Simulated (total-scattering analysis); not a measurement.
# Who sits next to whom in liquid As₂S₃?

119 atoms of liquid As₂S₃ at 800 K were simulated by ab initio molecular dynamics, DFT, PBE, plane waves, PAW, Langevin thermostat, no spin, fixed volume, run in the unnamed code. The density is 2.90 g/cm³, the mean pressure 1.2 GPa. All curves are averages over 2.8 ps. Such a short run of a small cell gives bond lengths well, but not slow rearrangements or the number of rare bonds. How it was made: a classical melt of B48O71 with the elements renamed and the cell rescaled, then run at 1240 K with the same functional and set to 800 K at once.

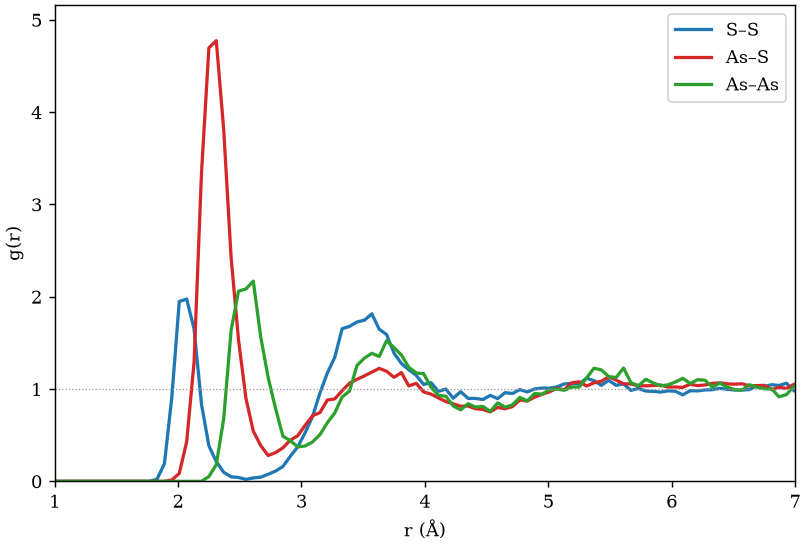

The S–S curve has its first peak at 2.04 Å and its first minimum at 2.58 Å. Counting up to there gives 0.57 S atoms around each S. Between this shell and the next g(r) falls nearly to zero, so the count doesn't depend on the exact end. Where g is still large at the end of a shell, the count depends much on where that end is set.

| pair a–b | first peak (Å) | end of the first shell (Å) | g there | b around a | a around b |
| --- | --- | --- | --- | --- | --- |
| S–S | 2.04 | 2.58 | 0.03 | 0.57 | 0.57 |
| As–S | 2.28 | 2.78 | 0.33 | 2.13 | 1.44 |
| As–As | 2.52 | 3.00 | 0.40 | 0.97 | 0.97 |

Measured cost: 20 min on 1 × NVIDIA GB200 (shared by up to 3 runs) with 16 threads of Arm Neoverse V2, shared host (unnamed code, dynamics of 1252 steps, PBE, As48S71, 119 atoms, k-mesh 1×1×1, cutoff 420 eV).
